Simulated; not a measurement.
# Band structures of TiS₂, TiSe₂ and TiTe₂

TiS₂, TiSe₂ and TiTe₂ in single layers of one structure, each computed with PBE. They differ in one element alone, S, Se and Te, which stand in one column of the periodic table. Each panel has its zero at its own valence-band top.

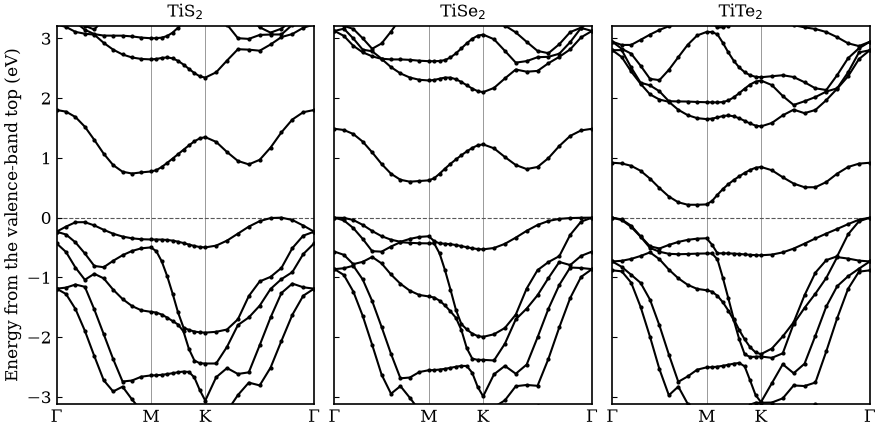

| compound | a (Å) | gap on the path (eV) | kind | valence top | conduction bottom |
| --- | --- | --- | --- | --- | --- |
| TiS₂ | 3.34 | 0.74 | indirect | between Γ and K (about 30 % of the way from Γ) | between M and Γ (about 20 % of the way from M) |
| TiSe₂ | 3.49 | 0.60 | indirect | Γ | between M and Γ (about 20 % of the way from M) |
| TiTe₂ | 3.76 | 0.22 | indirect | Γ | between M and Γ (about 10 % of the way from M) |

From TiS₂ to TiTe₂ the gap falls at each step, from 0.74 to 0.22 eV. All three gaps are indirect on this path. Spin–orbit coupling is left out, which matters most for the heaviest of them.

Wall times of the underlying runs (SCF and bands, PBE, 3 atoms, cutoff 420 eV), on shared hosts:

| formula | k-mesh | hardware | wall time |
| --- | --- | --- | --- |
| TiS2 | 12×12×1 | 4 threads of Arm Neoverse V1 | 15 s |
| TiSe2 | 12×12×1 | 8 threads of Arm Neoverse V2 | 8.8 s |
| TiTe2 | 6×6×1 | 8 threads of Arm Neoverse V2 | 9 s |
